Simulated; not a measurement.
# Geometry relaxation of C₂H₈AlClO (part 1 of 2)

System: C₂H₈AlClO.
Method: RKS B3LYP/def2-SVP.

The input holds or restrains some coordinates. It belongs to a series of runs on one base structure; here: pulled along the bonds that form and break, towards end B. Figures and captions count atoms from 1; the log counts them from 0 in places.

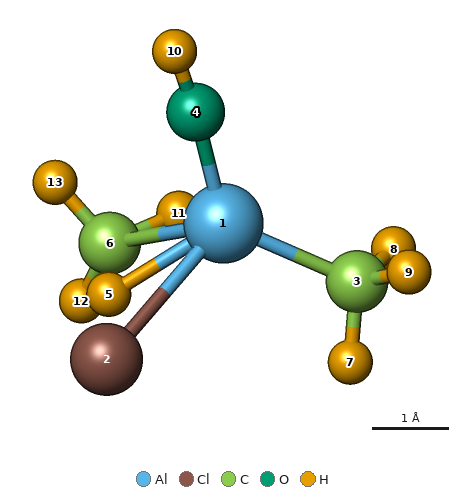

Figure 1. The structure as given in the input (ball-and-stick view, seen at a tilt; atoms are numbered from 1 in the order of the input). Sticks mark near contacts. Bond lengths as drawn: Al–C 1.97 to 2.29 Å, Al–Cl 2.60 Å, Al–H 1.86 Å, Al–O 1.64 Å, C–H 1.09 to 1.10 Å and H–O 0.95 Å.

**Input file**
```yaml
crystal:
  periodic: [false, false, false]
  atoms:
    - { symbol: Al, position_ang: [-0.1611, -0.6079, -0.1561] }
    - { symbol: Cl, position_ang: [1.4904, -0.3728, -2.1524] }
    - { symbol: C, position_ang: [0.8231, -1.0882, 1.4871] }
    - { symbol: O, position_ang: [-1.6111, -1.1532, -0.6816] }
    - { symbol: H, position_ang: [0.4932, 0.7543, -1.2362] }
    - { symbol: C, position_ang: [-0.2941, 1.652, -0.5209] }
    - { symbol: H, position_ang: [1.8469, -0.7163, 1.4331] }
    - { symbol: H, position_ang: [0.3794, -0.6821, 2.3984] }
    - { symbol: H, position_ang: [0.8829, -2.1694, 1.6221] }
    - { symbol: H, position_ang: [-2.4074, -1.4759, -1.0771] }
    - { symbol: H, position_ang: [-0.5933, 1.4795, 0.5194] }
    - { symbol: H, position_ang: [0.3399, 2.5333, -0.529] }
    - { symbol: H, position_ang: [-1.1889, 1.8466, -1.1066] }
basis:
  gaussian: { orbitals: def2-SVP }
hamiltonian:
  xc: b3lyp
relax:
  f_tol: 0.15
  max_steps: 25
  restrain:
    - { distance: [0, 5], at: 1.97, k: 30.0 }
    - { distance: [4, 1], at: 1.33, k: 30.0 }
    - { distance: [0, 1], at: 3.53, k: 30.0 }
    - { distance: [4, 5], at: 2.37, k: 30.0 }
output:
  orbitals: {}
```

Command:
```bash
dft run input.yaml --threads 2 --pin off --max-ram 3072MiB --backend cpu --events-out ev --progress --plain --runs-dir out
```

**The program's output**
```
The last accepted step is kept in [file] (removed where the run ends without a failure and the disk answers)
Engine: dft, x86_64-unknown-linux-gnu
Functional definition: B3LYP
  parameter a0 = 0.2
  parameter ax = 0.72
  parameter ac = 0.81
  exchange = (1 - a0 - ax)*slater_x + ax*b88_x + a0*exact_x
  correlation = (1 - ac)*vwn_rpa_c + ac*lyp_c
1243 factors; integrals over basis functions are off by at most 4.0e-4 eV
mean field evaluation 1: about -23351.0186 eV, gradient 8.1e1 eV
mean field evaluation 2: about -23334.2306 eV, gradient 1.2e2 eV
mean field evaluation 4: about -23364.9539 eV, gradient 4.9e0 eV
mean field evaluation 8: about -23365.0195 eV, gradient 7.8e-2 eV
mean field evaluation 16: about -23365.0195 eV, gradient 6.4e-6 eV
mean field -23365.01950054 eV, -858.6486292657 hartree, gradient 6.4e-6 eV, S^2 0.000000; 0 other end points of the search recorded, 0 dependent functions left out
the calculation of the forces begins
reference -23365.01977579 eV, -858.6486393810 hartree; 29, 29 occupied and 89, 89 virtual orbitals, 1243 factors
relax step   1: F+E_penalty+E_count = -23365.01950054 eV  Δ(F+E_penalty+E_count) = +0.000e0 eV  max|allowed force component| = 2.086e0 eV/Å  E_restraint = 31.64416200 eV  max|allowed force component, restraints' pulls added| = 2.517e1 eV/Å  Δτ_max = 0.0000 Å  (27 SCF iters, accepted)
  distance Al 0 - C 5 = 2.2930 Å
  distance H 4 - Cl 1 = 1.7619 Å
  distance Al 0 - Cl 1 = 2.6015 Å
  distance H 4 - C 5 = 1.3919 Å
these checks for a lower state are left out or cut short: starts, cluster_reference, orbital_swaps, neighbouring_geometries, increment
1243 factors; integrals over basis functions are off by at most 4.1e-4 eV
mean field -23364.22753403 eV, -858.6195250333 hartree, gradient 9.6e-6 eV, S^2 0.000000; 0 other end points of the search recorded, 0 dependent functions left out
[... from here on the field's lines of each further geometry are left out, up to the last ...]
relax step   2: F+E_penalty+E_count = -23364.22753403 eV  Δ(F+E_penalty+E_count) = +7.920e-1 eV  max|allowed force component| = 2.197e0 eV/Å  E_restraint = 17.06725940 eV  max|allowed force component, restraints' pulls added| = 1.767e1 eV/Å  Δτ_max = 0.1949 Å  (29 SCF iters, accepted)
relax step   3: F+E_penalty+E_count = -23363.88769154 eV  Δ(F+E_penalty+E_count) = +3.398e-1 eV  max|allowed force component| = 3.662e0 eV/Å  E_restraint = 7.46845401 eV  max|allowed force component, restraints' pulls added| = 1.123e1 eV/Å  Δτ_max = 0.1948 Å  (30 SCF iters, accepted)
relax step   4: F+E_penalty+E_count = -23363.98148976 eV  Δ(F+E_penalty+E_count) = -9.380e-2 eV  max|allowed force component| = 2.781e0 eV/Å  E_restraint = 1.97929599 eV  max|allowed force component, restraints' pulls added| = 5.087e0 eV/Å  Δτ_max = 0.1948 Å  (29 SCF iters, accepted)
relax step   5: F+E_penalty+E_count = -23364.49790501 eV  Δ(F+E_penalty+E_count) = -5.164e-1 eV  max|allowed force component| = 1.245e0 eV/Å  E_restraint = 0.09200956 eV  max|allowed force component, restraints' pulls added| = 1.673e0 eV/Å  Δτ_max = 0.1945 Å  (30 SCF iters, accepted)
relax step   6: F+E_penalty+E_count = -23364.86576524 eV  Δ(F+E_penalty+E_count) = -3.679e-1 eV  max|allowed force component| = 6.532e-1 eV/Å  E_restraint = 0.01153030 eV  max|allowed force component, restraints' pulls added| = 6.532e-1 eV/Å  Δτ_max = 0.1947 Å  (28 SCF iters, accepted)
relax step   7: F+E_penalty+E_count = -23364.96571443 eV  Δ(F+E_penalty+E_count) = -9.995e-2 eV  max|allowed force component| = 6.175e-1 eV/Å  E_restraint = 0.00438844 eV  max|allowed force component, restraints' pulls added| = 6.175e-1 eV/Å  Δτ_max = 0.1949 Å  (29 SCF iters, accepted)
relax step   8: F+E_penalty+E_count = -23365.04554064 eV  Δ(F+E_penalty+E_count) = -7.983e-2 eV  max|allowed force component| = 3.691e-1 eV/Å  E_restraint = 0.00392574 eV  max|allowed force component, restraints' pulls added| = 2.580e-1 eV/Å  Δτ_max = 0.1999 Å  (27 SCF iters, accepted)
relax step   9: F+E_penalty+E_count = -23365.07037549 eV  Δ(F+E_penalty+E_count) = -2.483e-2 eV  max|allowed force component| = 3.996e-1 eV/Å  E_restraint = 0.00476830 eV  max|allowed force component, restraints' pulls added| = 2.335e-1 eV/Å  Δτ_max = 0.1593 Å  (27 SCF iters, accepted)
relax step  10: F+E_penalty+E_count = -23365.05511420 eV  Δ(F+E_penalty+E_count) = +1.526e-2 eV  max|allowed force component| = 8.064e-1 eV/Å  E_restraint = 0.00150627 eV  max|allowed force component, restraints' pulls added| = 8.170e-1 eV/Å  Δτ_max = 0.1700 Å  (28 SCF iters, rejected (line search))
relax step  11: F+E_penalty+E_count = -23365.08235222 eV  Δ(F+E_penalty+E_count) = -1.198e-2 eV  max|allowed force component| = 4.827e-1 eV/Å  E_restraint = 0.00298455 eV  max|allowed force component, restraints' pulls added| = 2.060e-1 eV/Å  Δτ_max = 0.0819 Å  (28 SCF iters, accepted)
relax step  12: F+E_penalty+E_count = -23365.11350128 eV  Δ(F+E_penalty+E_count) = -3.115e-2 eV  max|allowed force component| = 4.841e-1 eV/Å  E_restraint = 0.00328920 eV  max|allowed force component, restraints' pulls added| = 2.368e-1 eV/Å  Δτ_max = 0.0998 Å  (29 SCF iters, accepted)
relax step  13: F+E_penalty+E_count = -23365.14127429 eV  Δ(F+E_penalty+E_count) = -2.777e-2 eV  max|allowed force component| = 4.210e-1 eV/Å  E_restraint = 0.00480568 eV  max|allowed force component, restraints' pulls added| = 2.929e-1 eV/Å  Δτ_max = 0.1498 Å  (28 SCF iters, accepted)
the calculation of the forces begins
reference -23365.14839264 eV, -858.6533659631 hartree; 29, 29 occupied and 89, 89 virtual orbitals, 1243 factors
relax step  14: F+E_penalty+E_count = -23365.14812052 eV  Δ(F+E_penalty+E_count) = -6.846e-3 eV  max|allowed force component| = 4.276e-1 eV/Å  E_restraint = 0.00476066 eV  max|allowed force component, restraints' pulls added| = 1.349e-1 eV/Å  Δτ_max = 0.1136 Å  (29 SCF iters, accepted)
```

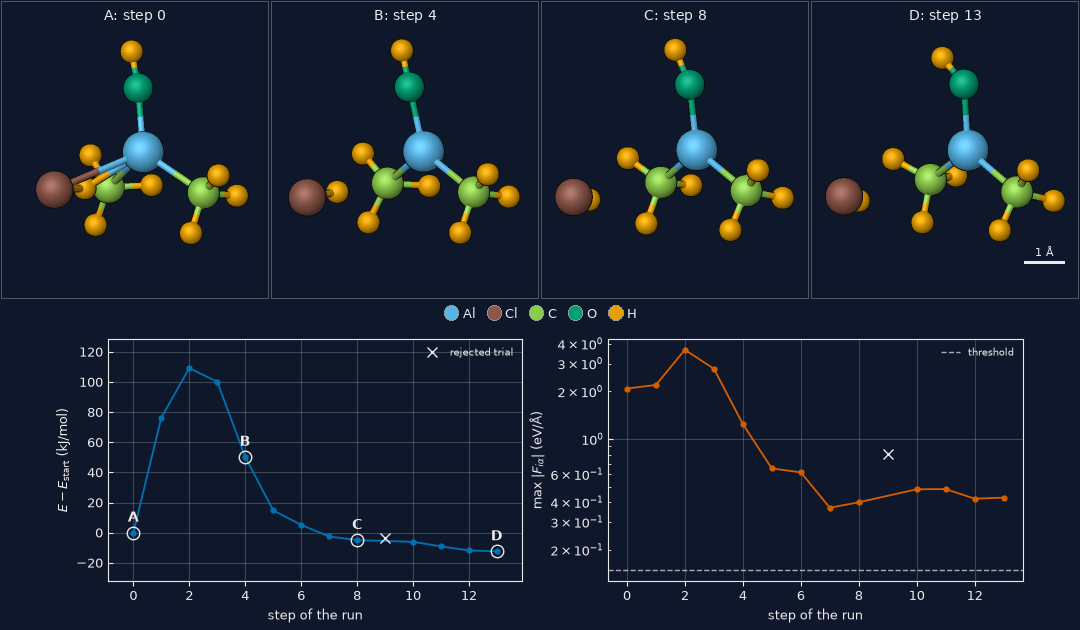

Figure 2. Frames of the restrained relaxation (ball-and-stick view, seen at a tilt) above the curves, on which the letters mark them (the first geometry is step 0 here and step 1 in the log).

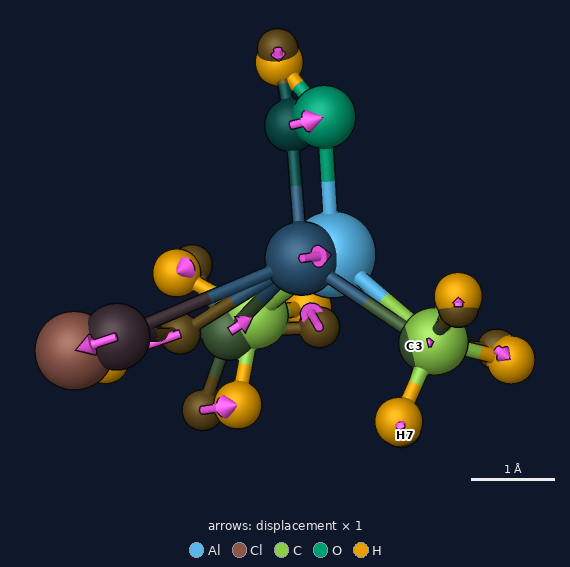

Figure 3. Start (faint) and end (solid) with the displacements as pink arrows, at true length (ball-and-stick view, seen at a tilt). The two geometries are laid on each other by the best rigid fit. Over 13 geometry steps the energy falls by 12.4 kJ/mol. Largest force component: 2.1 eV/Å at the start, 0.43 eV/Å at the end. The line search rejected the trial step at point 9 (counted from 0) and went back. The atom that moves furthest after the best rigid fit is H5 (0.98 Å). Largest moves by element: H 0.98 Å, Cl 0.56 Å, Al 0.53 Å, O 0.48 Å, C 0.36 Å. Distances before and after: Al1–H5 1.858 → 3.039 Å, Al1–Cl2 2.602 → 3.527 Å, Cl2–H5 1.762 → 1.313 Å, Al1–C6 2.293 → 1.972 Å. New bonds form: Cl2–H5 (1.76 → 1.31 Å). Among the angles that change: Al1–O4–H10 173.9° → 127.7°, Al1–C6–H11 73.1° → 109.0°, Al1–C6–H12 140.1° → 112.6°. (Atoms are counted from 1 in the order of the input.)

```
  distance Al 0 - C 5 = 1.9719 Å
  distance H 4 - Cl 1 = 1.3128 Å
  distance Al 0 - Cl 1 = 3.5272 Å
  distance H 4 - C 5 = 2.3733 Å
1243 factors; integrals over basis functions are off by at most 6.4e-4 eV
mean field -23365.14812052 eV, -858.6533559627 hartree, gradient 1.0e-5 eV, S^2 0.000000; 1 other end points of the search recorded, 0 dependent functions left out
the calculation of the forces begins
reference -23365.14839264 eV, -858.6533659631 hartree; 29, 29 occupied and 89, 89 virtual orbitals, 1243 factors
Total energy: -23365.14839264 eV, -858.6533659631 hartree
Atom 0 at    -0.464523    -0.403226     0.235614 Å, force     0.170604     0.007984     0.005437 eV/Å
Atom 1 at     1.636540    -0.075988    -2.578584 Å, force    -0.289837     0.399958     0.279048 eV/Å
Atom 2 at     0.769541    -1.120983     1.572743 Å, force    -0.048973     0.020100    -0.045586 eV/Å
Atom 3 at    -1.658776    -1.476098    -0.348957 Å, force    -0.134856    -0.065523    -0.073704 eV/Å
Atom 4 at     1.016684     0.951696    -2.046454 Å, force     0.305037    -0.427630    -0.277340 eV/Å
Atom 5 at    -0.486676     1.496482    -0.292652 Å, force    -0.045857     0.049188     0.081348 eV/Å
Atom 6 at     1.812032    -0.813453     1.383335 Å, force     0.001241    -0.006419    -0.005366 eV/Å
Atom 7 at     0.510972    -0.758250     2.584189 Å, force    -0.003034    -0.004705    -0.009007 eV/Å
Atom 8 at     0.734795    -2.222245     1.596841 Å, force     0.008383     0.005135     0.011399 eV/Å
Atom 9 at    -2.346040    -1.293853    -0.996879 Å, force     0.055334    -0.009766     0.048770 eV/Å
Atom 10 at    -1.141757     2.055342     0.401298 Å, force    -0.004430     0.024781     0.004582 eV/Å
Atom 11 at     0.506823     1.972591    -0.207924 Å, force    -0.011159     0.007280    -0.006428 eV/Å
Atom 12 at    -0.889715     1.687885    -1.302371 Å, force    -0.002453    -0.000384    -0.013153 eV/Å
Dipole moment:    -0.167030     0.410484    -0.066916 e Å
```

**Trajectory as extended XYZ (Å, eV, eV/Å), 14 frames, from step=1 to step=14**
```
13
Properties=species:S:1:pos:R:3:forces:R:3 step=1 energy=-23365.01950
Al   -0.1611   -0.6079   -0.1561    2.0857   0.1806  -0.5735
Cl    1.4904   -0.3728   -2.1524   -0.5633  -0.6795   0.8336
C     0.8231   -1.0882    1.4871   -0.3795   0.3165  -0.5729
O    -1.6111   -1.1532   -0.6816   -0.7690  -0.2457   0.0192
H     0.4932    0.7543   -1.2362   -1.1648   2.0427   0.9993
C    -0.2941    1.6520   -0.5209    0.7716  -1.6868  -0.8624
H     1.8469   -0.7163    1.4331    0.3695   0.1636  -0.0685
H     0.3794   -0.6821    2.3984   -0.2582   0.1920   0.2624
H     0.8829   -2.1694    1.6221   -0.0516  -0.4025  -0.0892
H    -2.4074   -1.4759   -1.0771   -0.1336  -0.0728  -0.1580
H    -0.5933    1.4795    0.5194   -0.0721   0.0517   0.4274
H     0.3399    2.5333   -0.5290    0.4869   0.1801   0.0381
H    -1.1889    1.8466   -1.1066   -0.3218  -0.0398  -0.2555
13
Properties=species:S:1:pos:R:3:forces:R:3 step=2 energy=-23364.22753
Al   -0.2471   -0.5477   -0.0508    1.7882   1.0340  -0.7420
Cl    1.5569   -0.3203   -2.2424   -0.8146   0.1041   0.9560
C     0.8211   -1.0866    1.4891   -0.2190   0.0922  -0.2837
O    -1.6270   -1.1530   -0.6738   -0.6164  -0.3356   0.0785
H     0.6047    0.6307   -1.3376   -0.1580   0.7939   0.0750
C    -0.3493    1.6674   -0.4619    1.8536  -1.4408  -2.1972
H     1.8486   -0.7149    1.4320    0.2014   0.1764  -0.1094
H     0.3781   -0.6812    2.4014   -0.1627   0.1577   0.3652
H     0.8821   -2.1716    1.6206   -0.0975  -0.2645  -0.0962
H    -2.4081   -1.4800   -1.0843   -0.3812  -0.1929  -0.2640
H    -0.6018    1.4799    0.5407   -0.8610   0.3696   2.1443
H     0.3389    2.5300   -0.5258    0.1092  -0.4673   0.1882
H    -1.1973    1.8471   -1.1071   -0.6420  -0.0269  -0.1147
13
Properties=species:S:1:pos:R:3:forces:R:3 step=3 energy=-23363.88769
Al   -0.3268   -0.4764    0.0401    1.5207   1.2938  -0.9434
Cl    1.6127   -0.2852   -2.3180   -0.8996   0.5266   0.9592
C     0.8192   -1.0860    1.4879   -0.2391   0.0290  -0.0317
O    -1.6338   -1.1542   -0.6717   -0.4870  -0.4006   0.1299
H     0.7230    0.5255   -1.4511    0.5895  -0.0303  -0.6474
C    -0.4041    1.6755   -0.4018    2.6384  -0.8792  -3.5802
H     1.8492   -0.7131    1.4305    0.0745   0.1922  -0.1427
H     0.3775   -0.6803    2.4053   -0.0212   0.0808   0.3894
H     0.8808   -2.1733    1.6193   -0.1468  -0.1707  -0.1172
H    -2.4103   -1.4838   -1.0879   -0.4186  -0.2162  -0.2512
H    -0.6177    1.4863    0.5764   -1.4857   0.6807   3.6619
H     0.3367    2.5187   -0.5225   -0.3269  -1.0549   0.4183
H    -1.2065    1.8460   -1.1063   -0.7982  -0.0511   0.1552
```

The B3LYP/def2-SVP relaxation behind this (13 atoms in its input) took 31 s (wall time) on 2 threads of Intel Xeon 6975P-C (Granite Rapids), with a peak memory of 0.29 GiB. The host was shared, so the time is rough. The program was a development build.
